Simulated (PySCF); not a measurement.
```yaml
atoms:
  - { symbol: C, position_ang: [2.7072, 0.9704, -0.2484] }
  - { symbol: C, position_ang: [2.3727, -0.4666, -0.4850] }
  - { symbol: C, position_ang: [1.1905, -1.0352, -0.3125] }
  - { symbol: C, position_ang: [-0.0612, -0.3421, 0.1473] }
  - { symbol: N, position_ang: [-1.1686, -1.2537, 0.0494] }
  - { symbol: C, position_ang: [-2.3560, -0.8697, 0.1545] }
  - { symbol: C, position_ang: [-2.8433, 0.5344, 0.3868] }
  - { symbol: F, position_ang: [-4.2120, 0.5768, 0.4213] }
  - { symbol: H, position_ang: [1.8246, 1.5617, -0.0231] }
  - { symbol: H, position_ang: [3.4023, 1.0551, 0.5872] }
  - { symbol: H, position_ang: [3.1983, 1.3893, -1.1262] }
  - { symbol: H, position_ang: [3.2031, -1.0743, -0.8194] }
  - { symbol: H, position_ang: [1.0548, -2.0890, -0.5039] }
  - { symbol: H, position_ang: [-0.2368, 0.5722, -0.4382] }
  - { symbol: H, position_ang: [0.0501, -0.0325, 1.1963] }
  - { symbol: H, position_ang: [-3.1344, -1.6199, 0.0747] }
  - { symbol: H, position_ang: [-2.5186, 1.2052, -0.4200] }
  - { symbol: H, position_ang: [-2.4814, 0.9241, 1.3475] }
```

Geometry: GFN2-xTB.

All numbers below come from KT3/pcSseg-1, SCF density, in a acetonitrile solvent model, non-relativistic (PySCF 2.14.0).

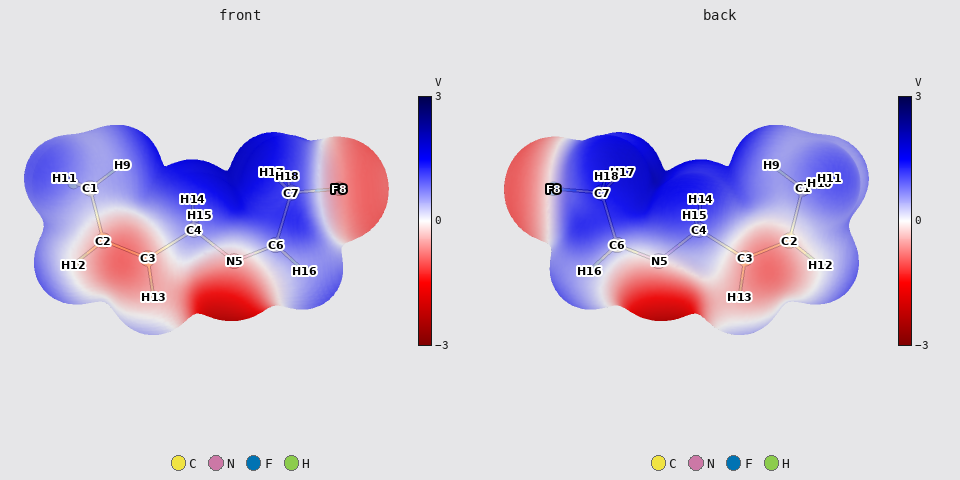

C₆H₁₀FN (SMILES C/C=C\C/N=C\CF). The electrostatic potential painted on the density surface at 0.004 e/bohr³, seen from the front and from behind; the colour scale runs from red (negative) to blue (positive).

### Which sites attract a positive test charge, and which a negative one?

A positive charge is drawn to the negative regions and a negative charge to the positive ones. The most negative region (about −2.2 V) lies over N5, the most positive (about +1.9 V) over C4 and C7. N5 is a likely acceptor of a hydrogen bond.

### What dipole moment does the calculation give?

Its dipole moment is 2.93 D.

The KT3/pcSseg-1 NMR shielding run behind this (18 atoms in its input) took 15 s on one thread of AMD EPYC 9R45, with a peak memory of 0.88 GiB. The host was shared with other jobs, which can slow a run.
